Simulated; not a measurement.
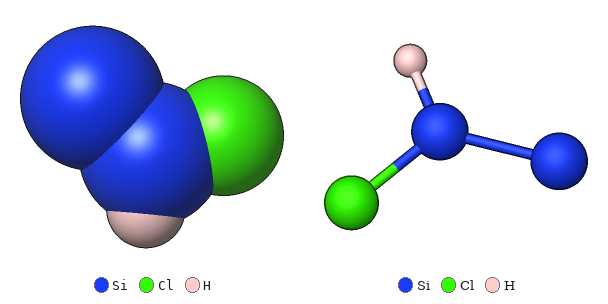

Both panels show the same species.

The geometry was computed by an optimisation with PBE0-D4/def2-TZVP. No frequency run is at hand to confirm it as a minimum.

> Which formula does it have?

ClHSi2, 4 atoms: 1 chlorine, 1 hydrogen and 2 silicon.

> How many sets of symmetry-equivalent atoms are there?

4: 1 Si, 1 Si, 1 Cl, 1 H.

> Which point group does it belong to?

Cs.

> Count the bonded pairs by element.

1 Si–Si, 1 Cl–Si, 1 Si–H. Sticks follow a distance rule.

The parts below concern this one geometry. Atoms keep their numbers from picture to picture.

## Geometry

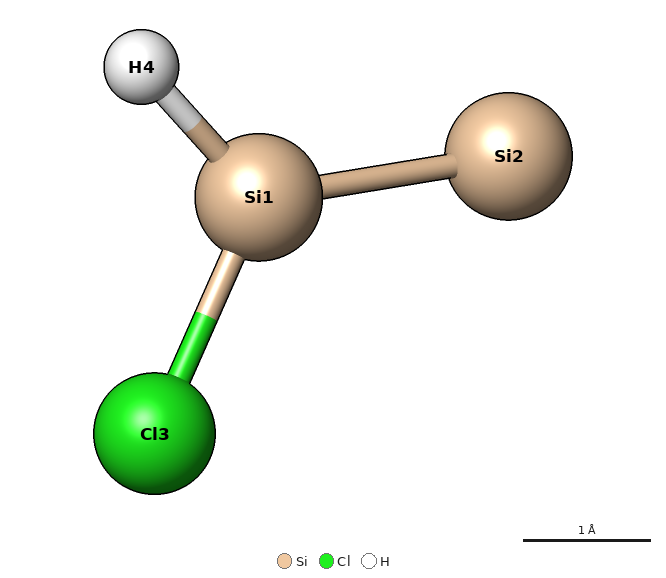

The atoms are numbered. No frequency run is at hand to confirm it as a minimum.

Give these bond angles: Si2–Si1–Cl3, Si2–Si1–H4, Cl3–Si1–H4.

```json
{"angle": "Si2–Si1–Cl3", "degrees": "122.8"}
{"angle": "Si2–Si1–H4", "degrees": "127.6"}
{"angle": "Cl3–Si1–H4", "degrees": "109.6"}
```

## Dipole moment

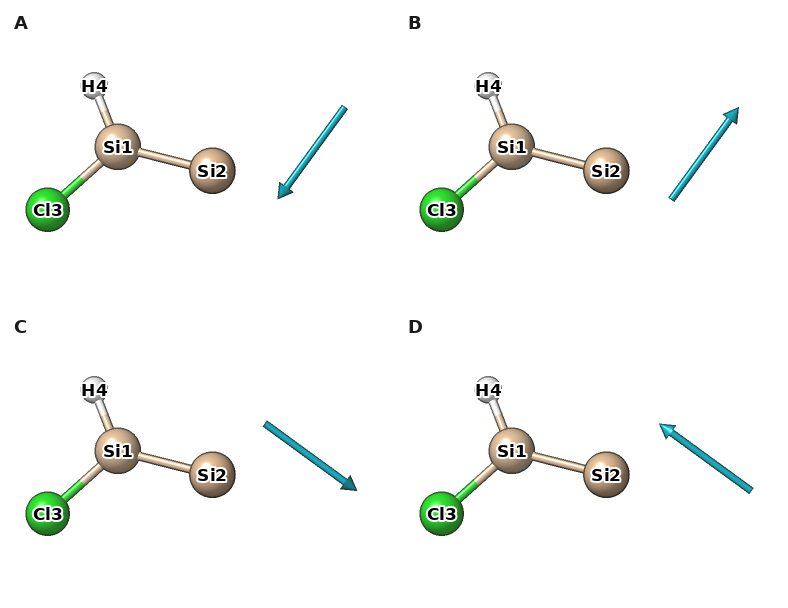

The same molecule four times, each with an arrow. No frequency run is at hand to confirm it as a minimum. Properties computed with RKS PBE0-D4/def2-TZVP.

> Which arrow points along the dipole moment, from the negative to the positive end?

B. The dipole moment is 0.85 D; it points from the side of Cl3 to the side of Si2, H4 (the outermost atoms at the two ends).

## Electronic properties

No frequency run is at hand to confirm it as a minimum. Properties computed with RKS PBE0-D4/def2-TZVPP.

What does the calculation give?

- HOMO energy (Kohn–Sham orbital): −5.89 eV
- LUMO energy (Kohn–Sham orbital): −3.80 eV
- HOMO–LUMO gap: 2.09 eV

## Charges

The questions are on Mulliken charges. No frequency run is at hand to confirm it as a minimum. Method: RKS PBE0-D4/def2-TZVP.

List the Mulliken charges.

```json
{"atom": "Si1", "value (e)": "0.17"}
{"atom": "Si2", "value (e)": "0.02"}
{"atom": "Cl3", "value (e)": "−0.21"}
{"atom": "H4", "value (e)": "0.02"}
```

Mulliken values depend strongly on the basis set and can even reverse the polarity of a bond.

Wall-clock times with 4 atoms in the input: PBE0-D4/def2-TZVPP, 2.1 s; PBE0-D4/def2-TZVP, 25 s. They ran on 2 threads of Arm Neoverse V2. Launch command: `dft run in.yaml --threads 2 --pin off --events-out ev --progress --plain --max-ram 4352MiB`. This isn't a like-for-like benchmark. The hosts were shared, and the program was a development build.
